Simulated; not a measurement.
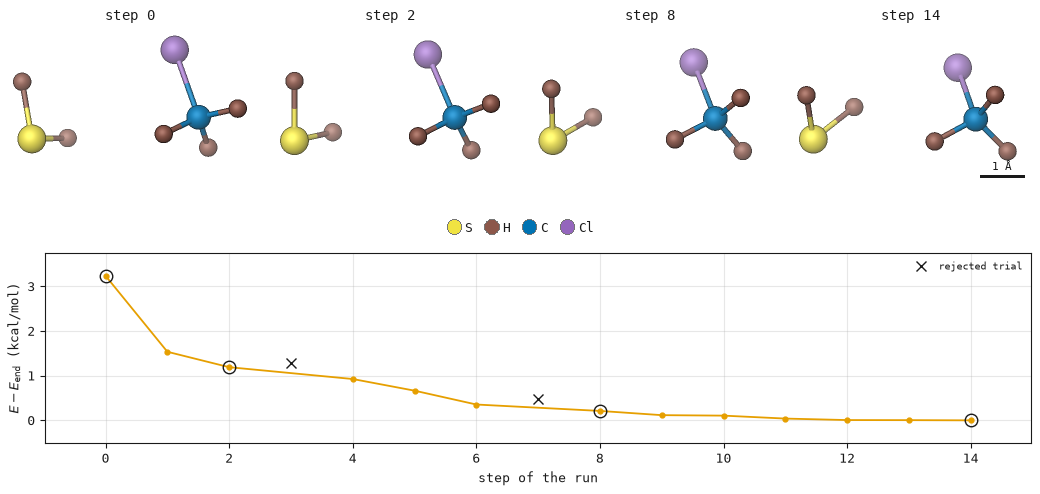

Frames of a relaxation of CH5ClS (coarse preliminary run), marked on the history of the run. Style: ball-and-stick. Shown face on.

Level of theory: RKS PBE-D4/def2-SVP. (force threshold 0.03 eV/Å; at most 250 steps)

Question: Describe the path.

Answer: The atom that moves furthest after the best rigid fit is an H atom (0.78 Å). Largest moves by element: H 0.78 Å, Cl 0.76 Å, S 0.29 Å, C 0.10 Å. Some distances before and after: H–S 1.327 → 1.368 Å, C–H 1.085 → 1.107 Å, C–Cl 1.780 → 1.798 Å. The energy falls by 3.24 kcal/mol in 12 accepted moves (14 points after the start). Largest force component: 1.3 eV/Å at the start, 0.002 eV/Å at the end. The line search rejected the trial steps at points 3, 7 of the run. The forces were under the threshold at step 6, but the run went on from there. The run took 3.6 s on 4 threads of AMD EPYC 9R45 96-Core, with other jobs on the host. From step 0 to 2: an H atom moves most (0.39 Å), energy −2.05 kcal/mol. From step 2 to 8: the Cl atom moves most (0.40 Å), energy −0.98 kcal/mol. From step 8 to 14: an H atom moves most (0.25 Å), energy −0.21 kcal/mol.

```json
{"step": "0", "E − E(0), kcal/mol": "0.00", "largest force component, eV/Å": "1.2503", "note": ""}
{"step": "1", "E − E(0), kcal/mol": "-1.70", "largest force component, eV/Å": "0.4029", "note": ""}
{"step": "2", "E − E(0), kcal/mol": "-2.05", "largest force component, eV/Å": "0.5028", "note": ""}
{"step": "3", "E − E(0), kcal/mol": "-1.96", "largest force component, eV/Å": "0.8202", "note": "rejected"}
{"step": "4", "E − E(0), kcal/mol": "-2.31", "largest force component, eV/Å": "0.2539", "note": ""}
{"step": "5", "E − E(0), kcal/mol": "-2.57", "largest force component, eV/Å": "0.1040", "note": ""}
{"step": "6", "E − E(0), kcal/mol": "-2.88", "largest force component, eV/Å": "0.0284", "note": ""}
{"step": "7", "E − E(0), kcal/mol": "-2.75", "largest force component, eV/Å": "0.6744", "note": "rejected"}
{"step": "8", "E − E(0), kcal/mol": "-3.02", "largest force component, eV/Å": "0.0953", "note": ""}
{"step": "9", "E − E(0), kcal/mol": "-3.12", "largest force component, eV/Å": "0.2050", "note": ""}
{"step": "10", "E − E(0), kcal/mol": "-3.13", "largest force component, eV/Å": "0.2570", "note": ""}
{"step": "11", "E − E(0), kcal/mol": "-3.20", "largest force component, eV/Å": "0.1517", "note": ""}
{"step": "12", "E − E(0), kcal/mol": "-3.23", "largest force component, eV/Å": "0.0576", "note": ""}
{"step": "13", "E − E(0), kcal/mol": "-3.23", "largest force component, eV/Å": "0.0435", "note": ""}
{"step": "14", "E − E(0), kcal/mol": "-3.24", "largest force component, eV/Å": "0.0020", "note": ""}
```

Limits of the set-up: the start holds two separate molecules, 2.9 Å apart at their closest, whose relative position is a soft coordinate.
